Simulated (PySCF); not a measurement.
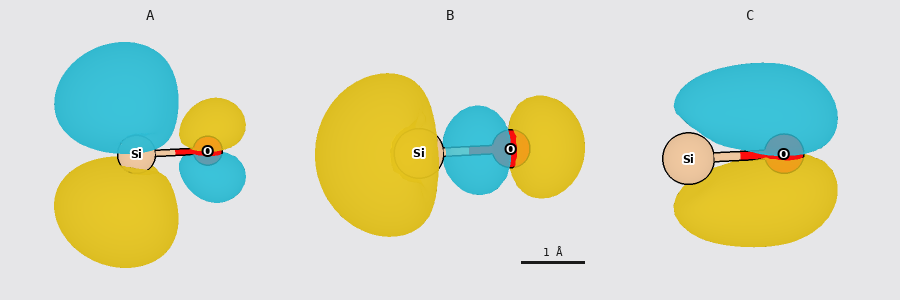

The picture shows: SiO. Three frontier orbitals, each drawn at the value that holds 80 % of its norm (yellow and cyan are the two phases), in no order; of a degenerate pair one member is drawn.

The calculation used PySCF, PBE0/def2-TZVPP, non-relativistic Hamiltonian with scalar-relativistic core potentials where named, at a bond length of 1.510 Å.

Label each orbital by symmetry, say whether it is occupied, and order them by energy.

Answer. Orbital C: π, occupied, −9.45 eV; mainly on O (75 %).
Orbital B: σ, occupied, −8.78 eV; shared between the atoms (Si 60 %, O 40 %).
Orbital A: π, empty, −1.94 eV; mainly on Si (90 %).
